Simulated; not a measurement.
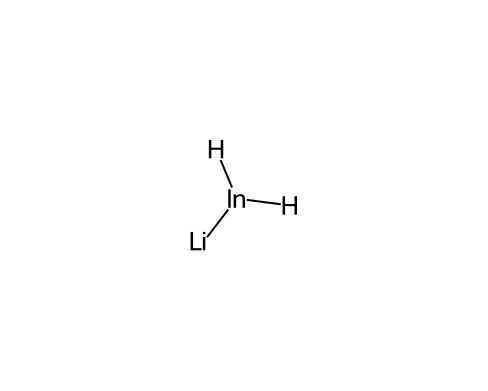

Structural formula above. The geometry was computed by an optimisation with PBE0-D4/def2-TZVP. No frequency run is at hand to confirm it as a minimum.

Describe the 3D structure.

Formula H2InLi. As SMILES it reads `[Li][InH2]`. The point group is C2v. All atoms lie on one plane. Coordination: 1 In trigonal planar.

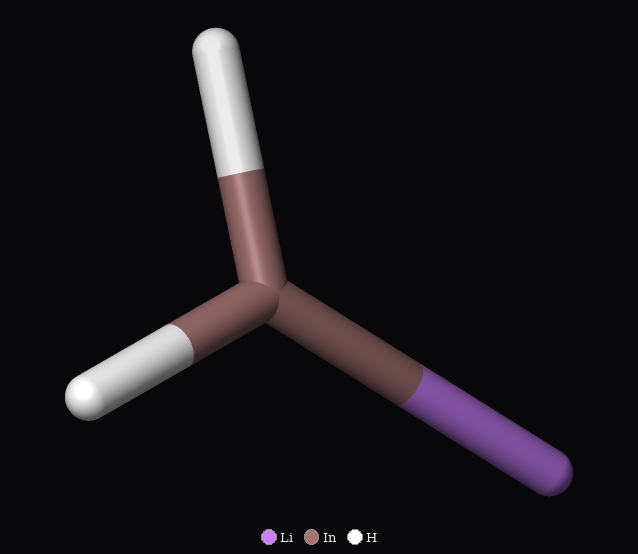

The PBE0-D4/def2-TZVP relaxation behind this (4 atoms in its input) needed 7 s of wall time on 2 threads of Arm Neoverse V2. The host was shared with other jobs. The program was a development build.
